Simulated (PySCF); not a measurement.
# C₂H₇BFP: core binding energies at several levels of theory, part 3 of 4

PySCF 2.14.0. Atoms count from 0. The steps go on from the part before.

## (8) Core holes by ΔSCF: SCAN, X2C

Job settings and geometry (Å):

```
{"job": {"kind": "xps", "basis": "pcX-1"}, "charge": 0, "multiplicity": 1}
C     -1.415885    -0.575755    -1.033463
C     -1.347323    -0.285112     0.269663
B     -0.085894     0.129168     1.138497
F      0.325712    -0.769313     2.104172
P      1.544292     0.359174    -0.141316
H     -0.527299    -0.589755    -1.679934
H     -2.356057    -0.823767    -1.537683
H     -2.295671    -0.313661     0.829072
H     -0.069111     1.304646     1.514207
H      1.476608     1.477387    -1.006325
H      2.063295    -0.614358    -1.036138
H      2.727087     0.670292     0.570799
```

With the program's defaults for keys left out, this is: delta-SCF UKS SCAN, pcX-1 on the ionised atom, pcseg-1 elsewhere, spin-free X2C.

Standard output:

```text
ground state, core basis on atom 0 (C), 119 functions
  cycle   1  E = -547.12881426  |g| = 5.80e-01
  cycle   2  E = -546.98922117  |g| = 1.03e+00
  cycle   3  E = -547.20689010  |g| = 1.50e-01
  cycle   4  E = -547.21192157  |g| = 3.80e-02
  cycle   5  E = -547.21216861  |g| = 2.05e-02
  cycle   6  E = -547.21227044  |g| = 6.77e-03
  cycle   7  E = -547.21228286  |g| = 9.69e-04
  cycle   8  E = -547.21228330  |g| = 2.58e-04
  E(ground) = -547.23303638 Eh
hole in C 1s of atom 0
  cycle   1  E = -535.97923662  |g| = 1.50e+00
  cycle   2  E = -534.77053018  |g| = 1.98e+00
  cycle   3  E = -536.42364644  |g| = 5.04e-01
  cycle   4  E = -536.51045393  |g| = 3.30e-01
  cycle   5  E = -536.54586567  |g| = 1.29e-01
  cycle   6  E = -536.55218074  |g| = 3.11e-02
  cycle   7  E = -536.55275887  |g| = 6.07e-03
  cycle   8  E = -536.55279520  |g| = 4.45e-03
  cycle   9  E = -536.55281405  |g| = 2.52e-03
  cycle  10  E = -536.55282304  |g| = 7.68e-04
  cycle  11  E = -536.55282384  |g| = 3.07e-04
  E(ion) = -536.57344817 Eh   <S^2> = 0.7851   hole on atom = 1.000   binding energy = 290.062 eV
ground state, core basis on atom 1 (C), 119 functions
  cycle   1  E = -547.21148577  |g| = 6.04e-02
  cycle   2  E = -547.20785892  |g| = 1.29e-01
  cycle   3  E = -547.21237327  |g| = 6.82e-03
  cycle   4  E = -547.21238254  |g| = 3.63e-03
  cycle   5  E = -547.21238914  |g| = 5.68e-04
  cycle   6  E = -547.21238958  |g| = 2.98e-04
  E(ground) = -547.23306116 Eh
hole in C 1s of atom 1
  cycle   1  E = -535.99302101  |g| = 1.50e+00
  cycle   2  E = -535.20227373  |g| = 1.87e+00
  cycle   3  E = -536.43521278  |g| = 5.31e-01
  cycle   4  E = -536.51880216  |g| = 2.96e-01
  cycle   5  E = -536.56489439  |g| = 5.29e-02
  cycle   6  E = -536.56643248  |g| = 1.02e-02
  cycle   7  E = -536.56656871  |g| = 6.31e-03
  cycle   8  E = -536.56665003  |g| = 4.25e-03
  cycle   9  E = -536.56671592  |g| = 3.38e-03
  cycle  10  E = -536.56676560  |g| = 2.89e-03
  cycle  11  E = -536.56678533  |g| = 1.51e-03
  cycle  12  E = -536.56679321  |g| = 7.53e-04
  cycle  13  E = -536.56679547  |g| = 2.17e-04
  E(ion) = -536.58711033 Eh   <S^2> = 0.8292   hole on atom = 1.000   binding energy = 289.691 eV
ground state, core basis on atom 2 (B), 119 functions
  cycle   1  E = -547.20815361  |g| = 4.17e-02
  cycle   2  E = -547.20690364  |g| = 7.57e-02
  cycle   3  E = -547.20850211  |g| = 1.09e-02
  cycle   4  E = -547.20852924  |g| = 4.96e-03
  cycle   5  E = -547.20853571  |g| = 6.67e-04
  cycle   6  E = -547.20853753  |g| = 3.67e-04
  E(ground) = -547.23151463 Eh
hole in B 1s of atom 2
  cycle   1  E = -539.59200311  |g| = 1.17e+00
  cycle   2  E = -538.68416839  |g| = 1.67e+00
  cycle   3  E = -539.90763438  |g| = 4.04e-01
  cycle   4  E = -539.94933168  |g| = 3.05e-01
  cycle   5  E = -540.00119591  |g| = 6.76e-02
  cycle   6  E = -540.00347762  |g| = 1.85e-02
  cycle   7  E = -540.00361617  |g| = 9.64e-03
  cycle   8  E = -540.00365510  |g| = 6.19e-03
  cycle   9  E = -540.00367650  |g| = 2.12e-03
  cycle  10  E = -540.00368442  |g| = 1.27e-03
  cycle  11  E = -540.00369118  |g| = 1.09e-03
  cycle  12  E = -540.00369630  |g| = 9.76e-04
  cycle  13  E = -540.00370494  |g| = 8.30e-04
  cycle  14  E = -540.00371944  |g| = 6.66e-04
  cycle  15  E = -540.00371975  |g| = 3.35e-04
  E(ion) = -540.02955297 Eh   <S^2> = 0.7782   hole on atom = 1.000   binding energy = 195.975 eV
ground state, core basis on atom 3 (F), 119 functions
  cycle   1  E = -547.20895216  |g| = 3.39e-02
  cycle   2  E = -547.20895152  |g| = 9.43e-03
  cycle   3  E = -547.20892559  |g| = 1.30e-02
  cycle   4  E = -547.20897448  |g| = 2.55e-03
  cycle   5  E = -547.20897733  |g| = 4.72e-04
  E(ground) = -547.23234022 Eh
hole in F 1s of atom 3
  cycle   1  E = -520.91267246  |g| = 2.57e+00
  cycle   2  E = -520.76934717  |g| = 2.12e+00
  cycle   3  E = -521.69358142  |g| = 4.44e-01
  cycle   4  E = -521.68220784  |g| = 4.20e-01
  cycle   5  E = -521.79111230  |g| = 7.49e-02
  cycle   6  E = -521.79405013  |g| = 2.65e-02
  cycle   7  E = -521.79442948  |g| = 3.88e-03
  cycle   8  E = -521.79443613  |g| = 1.94e-03
  cycle   9  E = -521.79443756  |g| = 5.91e-04
  cycle  10  E = -521.79443852  |g| = 3.10e-04
  E(ion) = -521.82602856 Eh   <S^2> = 0.7562   hole on atom = 1.000   binding energy = 691.341 eV
ground state, core basis on atom 4 (P), 131 functions
  cycle   1  E = -547.32765007  |g| = 2.14e-01
  cycle   2  E = -547.32758068  |g| = 4.62e-02
  cycle   3  E = -547.32732202  |g| = 6.37e-02
  cycle   4  E = -547.32801654  |g| = 8.36e-03
  cycle   5  E = -547.32803362  |g| = 2.68e-03
  cycle   6  E = -547.32803477  |g| = 6.49e-04
  cycle   7  E = -547.32803629  |g| = 1.02e-04
  E(ground) = -547.31829373 Eh
hole in P 1s of atom 4
  cycle   1  E = -467.10981902  |g| = 4.71e+00
  cycle   2  E = -464.47904244  |g| = 2.75e+00
  cycle   3  E = -456.69523482  |g| = 3.03e+00
  cycle   4  E = -468.14668918  |g| = 4.43e-01
  cycle   5  E = -468.13553429  |g| = 5.15e-01
  cycle   6  E = -468.23958105  |g| = 1.06e-01
  cycle   7  E = -468.24360141  |g| = 4.91e-02
  cycle   8  E = -468.24454284  |g| = 2.65e-02
  cycle   9  E = -468.24491006  |g| = 7.27e-03
  cycle  10  E = -468.24493722  |g| = 8.13e-04
  cycle  11  E = -468.24493740  |g| = 3.07e-04
  E(ion) = -468.23748485 Eh   <S^2> = 0.7519   hole on atom = 1.000   binding energy = 2151.898 eV
hole in P 2p of atom 4
  cycle   1  E = -541.84381689  |g| = 1.38e+00
  cycle   2  E = -539.59555599  |g| = 1.92e+00
  cycle   3  E = -541.85145696  |g| = 7.51e-01
  cycle   4  E = -542.20049028  |g| = 1.67e-01
  cycle   5  E = -542.20220976  |g| = 1.88e-01
  cycle   6  E = -542.21904799  |g| = 6.12e-02
  cycle   7  E = -542.22116897  |g| = 1.60e-02
  cycle   8  E = -542.22128332  |g| = 8.01e-03
  cycle   9  E = -542.22130959  |g| = 2.20e-03
  cycle  10  E = -542.22131292  |g| = 7.99e-04
  cycle  11  E = -542.22131242  |g| = 3.29e-04
  E(ion) = -542.22313418 Eh   <S^2> = 0.7534   hole on atom = 1.002   binding energy = 138.646 eV
  2p3/2 = 138.424 eV   2p1/2 = 139.312 eV
```

It took 27 s on 1 thread of Arm Neoverse V2, shared host; peak memory 0.55 GiB.

The holes in one table. −ε is the ground-state orbital energy:

```
     hole  stands for                  environment  ΔSCF (eV; 2p as the shell's mean)  −ε (eV)   ⟨S²⟩
C1s on C0          C0         terminal =CH2 carbon                             290.06    273.3  0.785
C1s on C1          C1                    alkene CH                             289.69    272.9  0.829
B1s on B2          B2   boron bonded to C, F, P, H                             195.98    180.3  0.778
F1s on F3          F3         fluorine bonded to B                             691.34    665.0  0.756
P1s on P4          P4  phosphorus bonded to B, 3 H                            2151.90   2094.4  0.752
P2p on P4          P4  phosphorus bonded to B, 3 H                             138.72    127.4  0.753
```

With the spin-orbit splitting: P4 2p3/2 138.42, 2p1/2 139.31 eV. The table gives each 2p level as the mean over the whole 2p shell (two parts 2p3/2, one part 2p1/2), which differs a little from the single hole in the log.

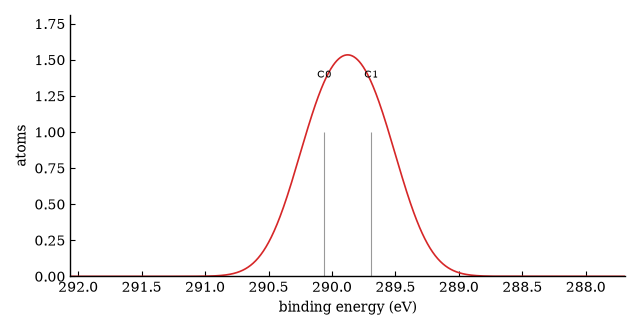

The C1s photoelectron lines, weighted by the number of atoms. Lines are broadened to a width of 0.60 eV (Gaussian).

## (9) Core holes by ΔSCF: SCAN, X2C

Settings changed since step 8:

```diff
@@ -1,2 +1,2 @@
-{"job": {"kind": "xps", "basis": "pcX-1"}, "charge": 0, "multiplicity": 1}
+{"job": {"kind": "xps", "basis": "def2-TZVP"}, "charge": 0, "multiplicity": 1}
 C     -1.415885    -0.575755    -1.033463
```

Method: delta-SCF UKS SCAN, def2-TZVP on the ionised atom, pcseg-1 elsewhere, spin-free X2C.

Standard output:

```text
ground state, core basis on atom 0 (C), 126 functions
  cycle   1  E = -547.14436201  |g| = 5.88e-01
  cycle   2  E = -546.99523667  |g| = 1.05e+00
  cycle   3  E = -547.22616460  |g| = 1.45e-01
  cycle   4  E = -547.23077269  |g| = 4.20e-02
  cycle   5  E = -547.23111082  |g| = 2.03e-02
  cycle   6  E = -547.23120767  |g| = 7.26e-03
  cycle   7  E = -547.23122128  |g| = 1.04e-03
  cycle   8  E = -547.23122350  |g| = 3.05e-04
  E(ground) = -547.25243311 Eh
hole in C 1s of atom 0
  cycle   1  E = -535.99619669  |g| = 1.47e+00
  cycle   2  E = -534.75569748  |g| = 1.86e+00
  cycle   3  E = -536.39273397  |g| = 5.61e-01
  cycle   4  E = -536.51976490  |g| = 3.11e-01
  cycle   5  E = -536.54919693  |g| = 1.38e-01
  cycle   6  E = -536.55659622  |g| = 3.24e-02
  cycle   7  E = -536.55723924  |g| = 5.88e-03
  cycle   8  E = -536.55728350  |g| = 3.74e-03
  cycle   9  E = -536.55729840  |g| = 2.88e-03
  cycle  10  E = -536.55730836  |g| = 8.98e-04
  cycle  11  E = -536.55730903  |g| = 3.82e-04
  E(ion) = -536.57792042 Eh   <S^2> = 0.7837   hole on atom = 1.000   binding energy = 290.468 eV
ground state, core basis on atom 1 (C), 126 functions
  cycle   1  E = -547.23092174  |g| = 3.60e-02
  cycle   2  E = -547.22951659  |g| = 8.01e-02
  cycle   3  E = -547.23128180  |g| = 4.28e-03
  cycle   4  E = -547.23128475  |g| = 2.35e-03
  cycle   5  E = -547.23128803  |g| = 3.95e-04
  E(ground) = -547.25240490 Eh
hole in C 1s of atom 1
  cycle   1  E = -536.01092031  |g| = 1.47e+00
  cycle   2  E = -535.24915485  |g| = 1.73e+00
  cycle   3  E = -536.40061970  |g| = 5.93e-01
  cycle   4  E = -536.52882826  |g| = 2.77e-01
  cycle   5  E = -536.56939125  |g| = 5.53e-02
  cycle   6  E = -536.57119113  |g| = 1.22e-02
  cycle   7  E = -536.57136718  |g| = 7.77e-03
  cycle   8  E = -536.57147495  |g| = 5.78e-03
  cycle   9  E = -536.57154561  |g| = 5.18e-03
  cycle  10  E = -536.57160740  |g| = 3.21e-03
  cycle  11  E = -536.57164252  |g| = 1.43e-03
  cycle  12  E = -536.57164799  |g| = 6.19e-04
  cycle  13  E = -536.57164828  |g| = 1.87e-04
  E(ion) = -536.59198720 Eh   <S^2> = 0.8254   hole on atom = 1.000   binding energy = 290.085 eV
ground state, core basis on atom 2 (B), 126 functions
  cycle   1  E = -547.22678985  |g| = 3.82e-02
  cycle   2  E = -547.22595508  |g| = 6.49e-02
  cycle   3  E = -547.22708373  |g| = 1.26e-02
  cycle   4  E = -547.22712471  |g| = 3.75e-03
  cycle   5  E = -547.22712909  |g| = 1.16e-03
  cycle   6  E = -547.22713136  |g| = 3.31e-04
  E(ground) = -547.25009910 Eh
hole in B 1s of atom 2
  cycle   1  E = -539.60883697  |g| = 1.15e+00
  cycle   2  E = -538.72902282  |g| = 1.58e+00
  cycle   3  E = -539.89144314  |g| = 4.47e-01
  cycle   4  E = -539.95973193  |g| = 2.95e-01
  cycle   5  E = -540.00793198  |g| = 6.58e-02
  cycle   6  E = -540.01016069  |g| = 1.99e-02
  cycle   7  E = -540.01033835  |g| = 7.87e-03
  cycle   8  E = -540.01037045  |g| = 5.15e-03
  cycle   9  E = -540.01038795  |g| = 2.09e-03
  cycle  10  E = -540.01039706  |g| = 1.24e-03
  cycle  11  E = -540.01040383  |g| = 1.06e-03
  cycle  12  E = -540.01040736  |g| = 9.32e-04
  cycle  13  E = -540.01041441  |g| = 7.90e-04
  cycle  14  E = -540.01042941  |g| = 5.66e-04
  cycle  15  E = -540.01043023  |g| = 3.05e-04
  E(ion) = -540.03689205 Eh   <S^2> = 0.7748   hole on atom = 1.000   binding energy = 196.281 eV
ground state, core basis on atom 3 (F), 126 functions
  cycle   1  E = -547.26804710  |g| = 6.34e-02
  cycle   2  E = -547.26705750  |g| = 1.01e-01
  cycle   3  E = -547.26844086  |g| = 1.05e-02
  cycle   4  E = -547.26845749  |g| = 2.11e-03
  cycle   5  E = -547.26845717  |g| = 4.41e-04
  E(ground) = -547.29155401 Eh
hole in F 1s of atom 3
  cycle   1  E = -520.96402192  |g| = 2.46e+00
  cycle   2  E = -520.85697246  |g| = 1.88e+00
  cycle   3  E = -521.71464916  |g| = 4.82e-01
  cycle   4  E = -521.72861371  |g| = 4.09e-01
  cycle   5  E = -521.83016534  |g| = 7.96e-02
  cycle   6  E = -521.83344042  |g| = 2.83e-02
  cycle   7  E = -521.83386286  |g| = 3.91e-03
  cycle   8  E = -521.83386965  |g| = 2.07e-03
  cycle   9  E = -521.83387312  |g| = 5.96e-04
  cycle  10  E = -521.83387346  |g| = 3.05e-04
  E(ion) = -521.86589989 Eh   <S^2> = 0.7559   hole on atom = 1.000   binding energy = 691.867 eV
ground state, core basis on atom 4 (P), 128 functions
  cycle   1  E = -547.24876156  |g| = 9.39e-02
  cycle   2  E = -547.24601082  |g| = 1.61e-01
  cycle   3  E = -547.25012176  |g| = 8.01e-03
  cycle   4  E = -547.25013709  |g| = 3.45e-03
  cycle   5  E = -547.25014116  |g| = 6.62e-04
  cycle   6  E = -547.25014116  |g| = 4.15e-04
  E(ground) = -547.24193735 Eh
hole in P 1s of atom 4
  cycle   1  E = -467.01223629  |g| = 3.19e+00
  cycle   2  E = -463.75905524  |g| = 2.61e+00
  cycle   3  E = -457.77972096  |g| = 2.84e+00
  cycle   4  E = -467.91031533  |g| = 4.52e-01
  cycle   5  E = -467.91700384  |g| = 4.94e-01
  cycle   6  E = -468.01561080  |g| = 9.72e-02
  cycle   7  E = -468.01907286  |g| = 5.60e-02
  cycle   8  E = -468.02035830  |g| = 2.92e-02
  cycle   9  E = -468.02081566  |g| = 8.38e-03
  cycle  10  E = -468.02085517  |g| = 1.25e-03
  cycle  11  E = -468.02085642  |g| = 3.94e-04
  E(ion) = -468.01485056 Eh   <S^2> = 0.7519   hole on atom = 1.000   binding energy = 2155.879 eV
hole in P 2p of atom 4
  cycle   1  E = -541.76389041  |g| = 1.33e+00
  cycle   2  E = -538.76539399  |g| = 2.14e+00
  cycle   3  E = -541.75009784  |g| = 7.71e-01
  cycle   4  E = -542.10970961  |g| = 2.01e-01
  cycle   5  E = -542.11182293  |g| = 2.14e-01
  cycle   6  E = -542.13462040  |g| = 6.18e-02
  cycle   7  E = -542.13681343  |g| = 1.62e-02
  cycle   8  E = -542.13692189  |g| = 8.51e-03
  cycle   9  E = -542.13695213  |g| = 2.12e-03
  cycle  10  E = -542.13695549  |g| = 9.37e-04
  cycle  11  E = -542.13695645  |g| = 3.51e-04
  E(ion) = -542.14148555 Eh   <S^2> = 0.7534   hole on atom = 1.002   binding energy = 138.790 eV
  2p3/2 = 138.579 eV   2p1/2 = 139.454 eV
```

It took 31 s on 1 thread of Arm Neoverse V2, shared host; peak memory 0.55 GiB.

Binding energies by hole, beside the orbital energy of the ground state; the difference holds orbital relaxation and, for a density functional, its self-interaction error:

```
     hole  stands for                  environment  ΔSCF (eV; 2p as the shell's mean)  −ε (eV)   ⟨S²⟩
C1s on C0          C0         terminal =CH2 carbon                             290.47    273.3  0.784
C1s on C1          C1                    alkene CH                             290.08    272.9  0.825
B1s on B2          B2   boron bonded to C, F, P, H                             196.28    180.3  0.775
F1s on F3          F3         fluorine bonded to B                             691.87    665.4  0.756
P1s on P4          P4  phosphorus bonded to B, 3 H                            2155.88   2095.4  0.752
P2p on P4          P4  phosphorus bonded to B, 3 H                             138.87    127.5  0.753
```

With the spin-orbit splitting: P4 2p3/2 138.58, 2p1/2 139.45 eV. The table gives each 2p level as the mean over the whole 2p shell (two parts 2p3/2, one part 2p1/2), which differs a little from the single hole in the log.

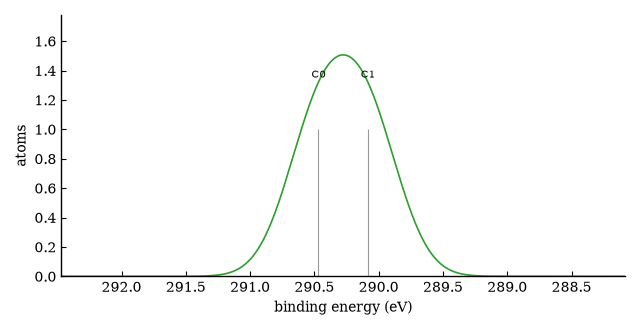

The C1s photoelectron lines, weighted by the number of atoms. Lines are broadened to a width of 0.60 eV (Gaussian).

(Part 3 of 4 ends here.)
